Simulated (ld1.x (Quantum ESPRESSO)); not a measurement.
**Pseudopotential generation, with input and output: Tl**

Thallium (Tl, Z = 81), core [Xe] 4f14, reference valence 5d10 6s2 6p0 (an ion of charge +1), valence charge 13. Level asked for: ultrasoft potential, LDA (PZ), non-relativistic, made with ld1.x (Quantum ESPRESSO) 7.5.

Input:
```
 &input
   title='Tl', zed=81., rel=0, dft='PZ', iswitch=3,
   config='[Xe] 4f14 5d10 6s2 6p0',
   nld=3, rlderiv=2.70, eminld=-4.0, emaxld=5.0, deld=0.02
 /
 &inputp
   pseudotype=3, tm=.true., lloc=-1, rcloc=1.85,
   nlcc=.true., new_core_ps=.true.,
   which_augfun='PSQ', rmatch_augfun=1.35,
   file_pseudopw='Tl.UPF', file_wfcaegen='ae.wfc', file_wfcncgen='nc.wfc', file_beta='beta', file_chi='chi', file_wfcusgen='us.wfc'
 /
6
6S  1  0   2.00   0.00  2.15  2.40  0.0
6S  1  0   0.00  -0.45  2.15  2.40  0.0
6P  2  1   0.00   0.00  1.90  2.15  0.0
6P  2  1   0.00   1.65  1.90  2.15  0.0
5D  3  2  10.00   0.00  2.25  2.50  0.0
5D  3  2   0.00   2.50  2.25  2.50  0.0
 &test
   configts(1)='5d10 6s2 6p0'
 /
```

Launched with:
```bash
ld1.x < Tl.in > Tl.out
```

The program's output:
```
     Program LD1 v.7.5
     --------------------------- All-electron run ----------------------------

     Tl

     atomic number is 81.00
     dft =PZ   lsd =0 sic =0 latt =0  beta=0.20 tr2=1.0E-14
     Exchange-correlation= PZ
                           (   1   1   0   0   0   0   0)
     mesh =1281 r(mesh) = 100.03807 a.u. xmin = -7.00 dx = 0.01250
     1 Ry =  13.60569312 eV

     n l     nl                  e(Ry)          e(Ha)          e(eV)
     1 0     1S 1( 2.00)     -5655.6724     -2827.8362    -76949.3435
     2 0     2S 1( 2.00)      -950.4380      -475.2190    -12931.3683
     2 1     2P 1( 6.00)      -915.0436      -457.5218    -12449.8019
     3 0     3S 1( 2.00)      -225.5749      -112.7874     -3069.1027
     3 1     3P 1( 6.00)      -208.7292      -104.3646     -2839.9054
     4 0     4S 1( 2.00)       -49.4730       -24.7365      -673.1144
     4 1     4P 1( 6.00)       -42.1241       -21.0621      -573.1278
     3 2     3D 1(10.00)      -177.1872       -88.5936     -2410.7548
     5 0     5S 1( 2.00)        -8.1520        -4.0760      -110.9137
     5 1     5P 1( 6.00)        -5.7265        -2.8632       -77.9129
     4 2     4D 1(10.00)       -28.5476       -14.2738      -388.4099
     4 3     4F 1(14.00)       -10.2013        -5.1007      -138.7960
     5 2     5D 1(10.00)        -1.8760        -0.9380       -25.5249
     6 0     6S 1( 2.00)        -1.0456        -0.5228       -14.2262
     6 1     6P 1( 0.00)        -0.6272        -0.3136        -8.5336

     final scf error:  5.6E-15 reached in  25 iterations

     Etot =  -37913.453394 Ry,  -18956.726697 Ha, -515838.812108 eV

     Ekin =   37901.105228 Ry,   18950.552614 Ha,  515670.806748 eV
     Encl =  -90231.915262 Ry,  -45115.957631 Ha,-1227667.748961 eV
     Eh   =   15111.259428 Ry,    7555.629714 Ha,  205599.158473 eV
     Exc  =    -693.902786 Ry,    -346.951393 Ha,   -9441.028367 eV

     normalization and overlap integrals

     s(1S/1S) =  1.000000  <r> =   0.0187  <r2> =    0.0005  r(max) =   0.0123
     s(2S/2S) =  1.000000  <r> =   0.0787  <r2> =    0.0072  r(max) =   0.0676
     s(2P/2P) =  1.000000  <r> =   0.0664  <r2> =    0.0053  r(max) =   0.0520
     s(3S/3S) =  1.000000  <r> =   0.1981  <r2> =    0.0447  r(max) =   0.1837
     s(3P/3P) =  1.000000  <r> =   0.1885  <r2> =    0.0411  r(max) =   0.1726
     s(4S/4S) =  1.000000  <r> =   0.4343  <r2> =    0.2124  r(max) =   0.4088
     s(4P/4P) =  1.000000  <r> =   0.4373  <r2> =    0.2169  r(max) =   0.4088
     s(3D/3D) =  1.000000  <r> =   0.1644  <r2> =    0.0315  r(max) =   0.1361
     s(5S/5S) =  1.000000  <r> =   0.9735  <r2> =    1.0626  r(max) =   0.8986
     s(5P/5P) =  1.000000  <r> =   1.0500  <r2> =    1.2452  r(max) =   0.9446
     s(4D/4D) =  1.000000  <r> =   0.4427  <r2> =    0.2259  r(max) =   0.3987
     s(4F/4F) =  1.000000  <r> =   0.4574  <r2> =    0.2502  r(max) =   0.3519
     s(5D/5D) =  1.000000  <r> =   1.3554  <r2> =    2.1464  r(max) =   1.1113
     s(6S/6S) =  1.000000  <r> =   2.6708  <r2> =    8.0454  r(max) =   2.2946
     s(6P/6P) =  1.000000  <r> =   3.2963  <r2> =   12.3449  r(max) =   2.7678

     ------------------------ End of All-electron run ------------------------

     --------------------- Generating US pseudopotential ---------------------

      Generating local potential from pseudized AE potential:
      Matching radius rcloc =   1.8500

      Local pseudo, rcloc= 1.832 Estimated cut-off energy=     7.28 Ry

      Computing core charge for nlcc:

       r > 0.91 : true rho core
      Core charge pseudized with two Bessel functions
      Integrated core pseudo-charge :  19.60
      Wfc-us  6S rcutus= 2.412  Estimated cut-off energy=     7.78 Ry
      Wfc-us  6S rcutus= 2.412  Estimated cut-off energy=     8.72 Ry
      Wfc-us  6P rcutus= 2.129  Estimated cut-off energy=    15.33 Ry
      Wfc-us  6P rcutus= 2.129  Estimated cut-off energy=    18.18 Ry
      Wfc-us  5D rcutus= 2.473  Estimated cut-off energy=    20.00 Ry
      Wfc-us  5D rcutus= 2.473  Estimated cut-off energy=    19.40 Ry

     Q pseudized with Bessel functions
     Expected ecutrho=     271.5712 due to l1=  2   l2=  2

 %%%%%%%%%%%%%%%%%%%%%%%%%%%%%%%%%%%%%%%%%%%%%%%%%%%%%%%%%%%%%%%%%%%%%%%%%%%%%%
     Error in routine chargeps (1):
     negative rho
 %%%%%%%%%%%%%%%%%%%%%%%%%%%%%%%%%%%%%%%%%%%%%%%%%%%%%%%%%%%%%%%%%%%%%%%%%%%%%%

     stopping ...
```

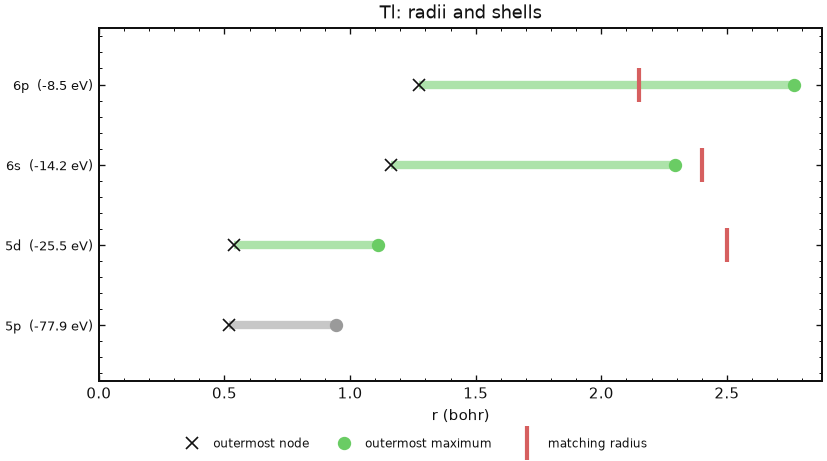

**Figure 1.** Outer shells of the all-electron reference atom: each bar runs from the outermost node (or the nucleus) to the outermost maximum of u(r); the tick is the radius chosen for the pseudo-wave. Shells without a tick have no pseudo-wave of their own. Levels, nodes and maxima are from ld1.x, non-relativistic.

- Radii against the shells: 5d: 2.50 bohr, outside the maximum; 6s: 2.40 bohr, outside the maximum; 6p: 2.15 bohr, between node and maximum.

Outcome:

- outcome: ended with an error
- hardware: 1 CPU thread, shared host

Diagnosis:

The generator stopped with the message “chargeps: negative rho”. In words: the spherical valence density built from the smooth waves and the augmentation charge turned negative at some radius.

The calculation behind this lasted 0.08 s of wall time on one thread (processor not recorded).
